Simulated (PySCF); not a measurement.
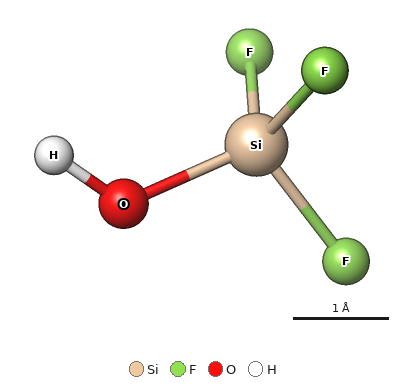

The structure as given in the input (ball-and-stick view, seen at a tilt).

## Run report: SiHOF3, geometry relaxation

The run: geometry relaxation of SiHOF3, SMILES O[Si](F)(F)F. Method and program: PBE0-D3(BJ)/def2-SVP geometry optimisation, gas phase (PySCF 2.14.0).

**What the program printed**
```
step   0  E = -664.21041312  max force = 0.032208
step   1  E = -664.21253449  max force = 0.010376
step   2  E = -664.21276734  max force = 0.002675
step   3  E = -664.21278930  max force = 0.000578
step   4  E = -664.21279949  max force = 0.001310
step   5  E = -664.21281213  max force = 0.002195
step   6  E = -664.21282295  max force = 0.001656
step   7  E = -664.21283489  max force = 0.000664
step   8  E = -664.21284066  max force = 0.000549
step   9  E = -664.21284244  max force = 0.000382
optimisation converged
```

**Trajectory as extended XYZ (Å, eV, eV/Å), 10 frames, from step=0 to step=9**
```
6
Properties=species:S:1:pos:R:3:forces:R:3 step=0 energy=-18074.08595
Si   -0.2698    0.0142    0.1967   -1.6562   1.2197   0.0913
F    -1.1673   -1.2148   -0.2296   -0.2229  -0.6446  -0.2064
F    -1.2559    1.2892    0.2597    0.4993  -0.5028   0.0205
F     0.2536   -0.2781    1.6503    0.4194  -0.2163   0.8780
O     0.8741    0.3686   -0.8414    0.2713   0.7037  -0.5699
H     1.5864   -0.2110   -1.0588    0.6890  -0.5597  -0.2135
6
Properties=species:S:1:pos:R:3:forces:R:3 step=1 energy=-18074.14367
Si   -0.3084    0.0668    0.1741    0.4376  -0.5336   0.0421
F    -1.1406   -1.2300   -0.2543   -0.0730   0.1500   0.0468
F    -1.2603    1.3249    0.2594   -0.2545   0.2368  -0.0229
F     0.2724   -0.2402    1.6323   -0.0688   0.0437  -0.0210
O     0.8703    0.3898   -0.8839    0.0656   0.0859  -0.1049
H     1.5661   -0.2462   -1.0751   -0.1069   0.0171   0.0601
6
Properties=species:S:1:pos:R:3:forces:R:3 step=2 energy=-18074.15001
Si   -0.2972    0.0607    0.1753    0.0709  -0.1375   0.0516
F    -1.1552   -1.2196   -0.2451    0.0007   0.0424   0.0213
F    -1.2564    1.3229    0.2507   -0.0675   0.0726  -0.0115
F     0.2713   -0.2355    1.6395   -0.0095   0.0120  -0.0482
O     0.8739    0.3890   -0.8900    0.0031   0.0521  -0.0247
H     1.5632   -0.2525   -1.0778    0.0022  -0.0416   0.0114
6
Properties=species:S:1:pos:R:3:forces:R:3 step=3 energy=-18074.15061
Si   -0.2946    0.0618    0.1755   -0.0297   0.0057   0.0244
F    -1.1613   -1.2140   -0.2366    0.0015   0.0006   0.0066
F    -1.2541    1.3278    0.2458    0.0124  -0.0067  -0.0056
F     0.2760   -0.2301    1.6385    0.0062   0.0073  -0.0141
O     0.8748    0.3843   -0.8941    0.0073   0.0183  -0.0160
H     1.5589   -0.2647   -1.0766    0.0023  -0.0252   0.0047
6
Properties=species:S:1:pos:R:3:forces:R:3 step=4 energy=-18074.15089
Si   -0.2932    0.0648    0.1756   -0.0572   0.0673  -0.0030
F    -1.1683   -1.2084   -0.2251    0.0000  -0.0181  -0.0004
F    -1.2484    1.3356    0.2400    0.0408  -0.0355  -0.0007
F     0.2824   -0.2206    1.6370    0.0113   0.0041   0.0134
O     0.8748    0.3759   -0.8997    0.0057  -0.0095  -0.0090
H     1.5525   -0.2823   -1.0753   -0.0005  -0.0083  -0.0004
6
Properties=species:S:1:pos:R:3:forces:R:3 step=5 energy=-18074.15123
Si   -0.2910    0.0728    0.1759   -0.0541   0.1129  -0.0445
F    -1.1839   -1.1960   -0.1968   -0.0044  -0.0354  -0.0067
F    -1.2324    1.3551    0.2261    0.0551  -0.0505   0.0066
F     0.2965   -0.1955    1.6348    0.0123   0.0026   0.0435
O     0.8733    0.3528   -0.9137   -0.0075  -0.0475   0.0115
H     1.5371   -0.3242   -1.0738   -0.0013   0.0179  -0.0104
6
Properties=species:S:1:pos:R:3:forces:R:3 step=6 energy=-18074.15153
Si   -0.2897    0.0801    0.1762   -0.0178   0.0851  -0.0546
F    -1.1965   -1.1864   -0.1709   -0.0062  -0.0292  -0.0043
F    -1.2166    1.3720    0.2136    0.0349  -0.0329   0.0074
F     0.3074   -0.1714    1.6344    0.0069   0.0031   0.0401
O     0.8706    0.3299   -0.9260   -0.0178  -0.0544   0.0264
H     1.5246   -0.3593   -1.0747    0.0001   0.0282  -0.0151
6
Properties=species:S:1:pos:R:3:forces:R:3 step=7 energy=-18074.15185
Si   -0.2891    0.0846    0.1765    0.0227   0.0155  -0.0326
F    -1.2045   -1.1817   -0.1511   -0.0026  -0.0067   0.0020
F    -1.2051    1.3830    0.2047   -0.0010   0.0005   0.0020
F     0.3135   -0.1523    1.6356   -0.0003   0.0029   0.0138
O     0.8670    0.3121   -0.9345   -0.0193  -0.0341   0.0264
H     1.5179   -0.3808   -1.0787    0.0005   0.0220  -0.0116
6
Properties=species:S:1:pos:R:3:forces:R:3 step=8 energy=-18074.15201
Si   -0.2891    0.0848    0.1770    0.0282  -0.0223  -0.0046
F    -1.2051   -1.1831   -0.1447    0.0013   0.0069   0.0044
F    -1.2034    1.3837    0.2028   -0.0154   0.0140  -0.0024
F     0.3141   -0.1465    1.6373   -0.0025   0.0028  -0.0067
O     0.8645    0.3074   -0.9364   -0.0125  -0.0097   0.0137
H     1.5187   -0.3813   -1.0834    0.0009   0.0084  -0.0045
6
Properties=species:S:1:pos:R:3:forces:R:3 step=9 energy=-18074.15205
Si   -0.2890    0.0838    0.1776    0.0129  -0.0197   0.0074
F    -1.2042   -1.1852   -0.1416    0.0016   0.0061   0.0038
F    -1.2048    1.3820    0.2024   -0.0110   0.0086  -0.0024
F     0.3151   -0.1445    1.6381   -0.0010   0.0020  -0.0104
O     0.8626    0.3068   -0.9370   -0.0039   0.0025   0.0018
H     1.5201   -0.3779   -1.0868    0.0013   0.0005  -0.0002
```

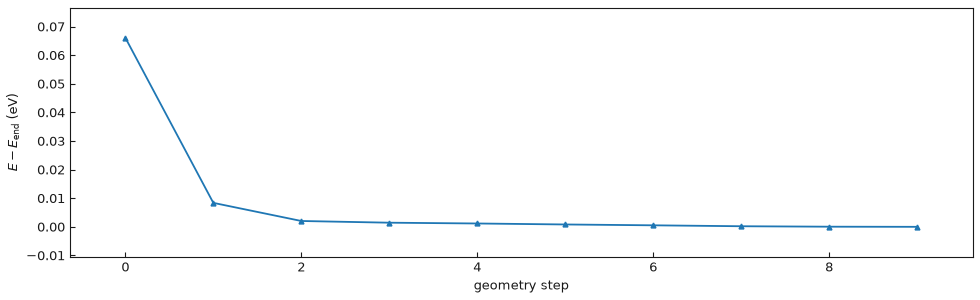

Progress of the relaxation, step by step (steps are counted from 0).

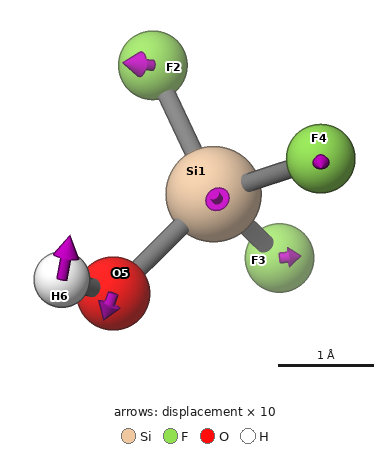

The starting structure with the displacements as pink arrows, magnified 10 times (ball-and-stick view, seen at a tilt). The two geometries are laid on each other by the best rigid fit. After 9 geometry steps the energy has fallen by 0.066 eV. Largest force component: 1.7 eV/Å at the start, 0.02 eV/Å at the end. H6 moves most after the best rigid fit: 0.049 Å. By element the largest moves are H 0.049 Å, F 0.038 Å, Si 0.037 Å, O 0.031 Å. Among the contacts that change: Si1–O5 1.585 → 1.618 Å, Si1–F4 1.572 → 1.597 Å, Si1–F3 1.613 → 1.589 Å, O5–H6 0.944 → 0.961 Å. Among the angles that change: Si1–O5–H6 123.9° → 119.7°, F2–Si1–F3 106.1° → 108.8°. (Atoms are counted from 1 in the order of the input.)

This output came from the following input.

**Input**
```
{"job": {"xc": "PBE0", "basis": "def2-SVP", "d3": "d3bj", "grid": 2, "kind": "geom", "shake": 0.01}, "charge": 0, "multiplicity": 1}
Si    -0.269761     0.014173     0.196730
F     -1.167339    -1.214816    -0.229594
F     -1.255923     1.289161     0.259675
F      0.253591    -0.278095     1.650329
O      0.874063     0.368566    -0.841388
H      1.586409    -0.210995    -1.058843
```

The first line tells a small driver script what to run in PySCF; the rest is the geometry in Å.

Launched with:
```bash
OMP_NUM_THREADS=1 python <driver script> task.json out
```

**Summary**

```json
{"quantity": "outcome", "value": "converged"}
{"quantity": "total energy", "value": "−664.212842 hartree"}
{"quantity": "dipole moment", "value": "2.31 D"}
{"quantity": "point group", "value": "Cs"}
{"quantity": "hardware", "value": "1 CPU thread, shared host"}
{"quantity": "wall time", "value": "17 s"}
{"quantity": "peak memory", "value": "0.41 GiB"}
```

Hardware: one thread of Intel Xeon 6975P-C. The machine was shared with other jobs.
